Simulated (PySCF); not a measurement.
# C₆H₁₁ClO₂Si: what the fields show

The calculation's input:

```
{"job": {"kind": "nmr", "xc": "PBE0", "basis": "pcSseg-1"}, "charge": 0, "multiplicity": 1}
C     -2.840366     0.003599    -0.035826
C     -1.399223     0.379823     0.000805
C     -1.062697     1.681096     0.647262
C     -0.441309    -0.403989    -0.546213
C     -0.704849    -1.654828    -1.241848
O     -1.773290    -2.213111    -1.347058
O      0.884535     0.013062    -0.540574
C      1.741749    -0.738301     0.311931
Si     3.422915     0.155579     0.179070
Cl     3.221134     1.970891     1.003860
H     -3.009029    -0.908725     0.534804
H     -3.153019    -0.218161    -1.054938
H     -3.457112     0.800722     0.370611
H     -1.529194     2.494595     0.091558
H      0.010598     1.846756     0.672116
H     -1.460627     1.704167     1.661756
H      0.202558    -2.076631    -1.720207
H      1.344314    -0.742593     1.335213
H      1.800480    -1.782875    -0.012254
H      3.761854     0.305803    -1.229838
H      4.431658    -0.599934     0.919298
```

Command:

```sh
OMP_NUM_THREADS=1 python probes_run.py task.json out
```

Geometry: GFN2-xTB.

Method: PySCF 2.14.0, PBE0/pcSseg-1, SCF density, gas phase, non-relativistic.

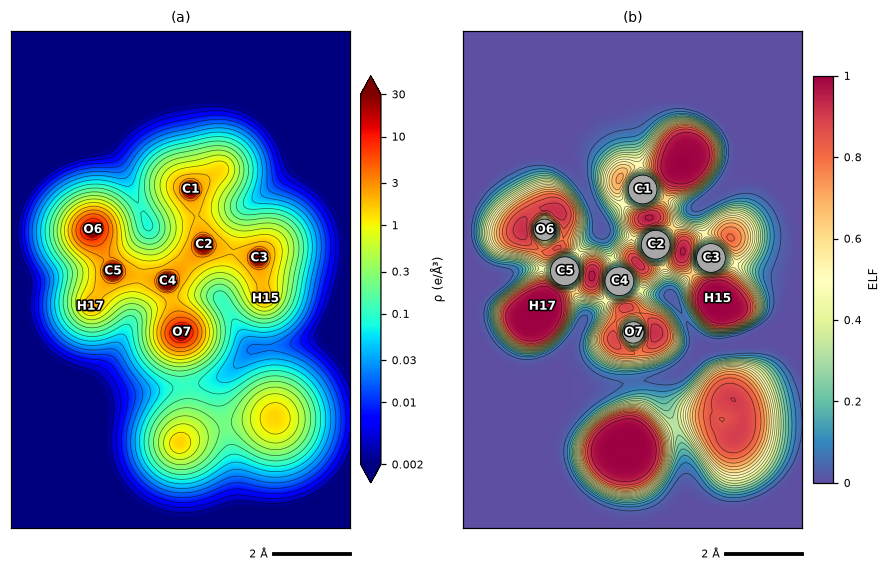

Figure 1. (a) total electron density; (b) electron localisation function on the plane of atoms C5, C4 and O7. Grey discs cover the atomic cores in the ELF map.

**Read the bonding off the picture.**

The section cuts through C, O and H sites. C–O (1.21 Å): the density is about 3.3 e/Å³ at the midpoint; the ELF peaks at about 0.85 between the atoms (a short, multiple covalent bond). C–C (1.35 Å): the density is about 2.2 e/Å³ at the midpoint; the ELF peaks at about 0.95 between the atoms: localised, covalent bonding. C–H (1.09 Å): the density is about 2 e/Å³ at the midpoint; the ELF climbs to about 1 towards the hydrogen, as it does in any bond to H (a covalent bond by its length). C–O (1.39 Å): the density is about 2.2 e/Å³ at the midpoint, with its minimum of 1.9 e/Å³ about 0.5 Å from C; the ELF peaks at about 0.90 between the atoms; a shared but strongly polarised pair. C–C (1.46 Å): the density is about 1.9 e/Å³ at the midpoint; the ELF peaks at about 0.95 between the atoms: localised, covalent bonding. The ELF also peaks beside Cl10, O7 and O6, away from the bonds: lone-pair regions.

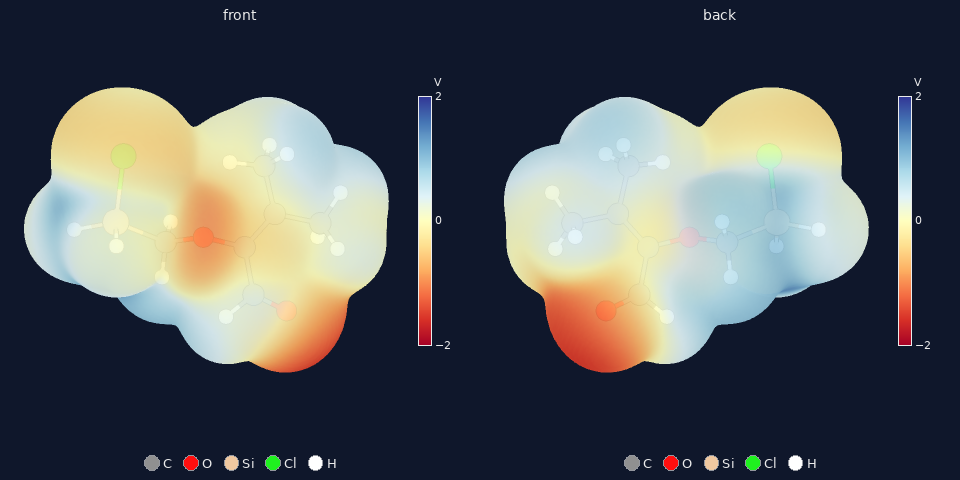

Figure 2. The electrostatic potential painted on the density surface at 0.001 e/bohr³, seen from the front and from behind; the colour scale runs from red (negative) to blue (positive).

**Describe the electrostatic potential map.**

The most negative region (about −1.5 V) lies over O6, the most positive (about +1.3 V) over Si9. O6 is a likely acceptor of a hydrogen bond.

**What dipole moment does the calculation give?**

Its dipole moment is 1.70 D.

Run time: the PBE0/pcSseg-1 NMR shielding run behind this (21 atoms in its input) took 81 s on one thread of Arm Neoverse V1, with a peak memory of 1.1 GiB. The host was shared with other jobs, which can slow a run.
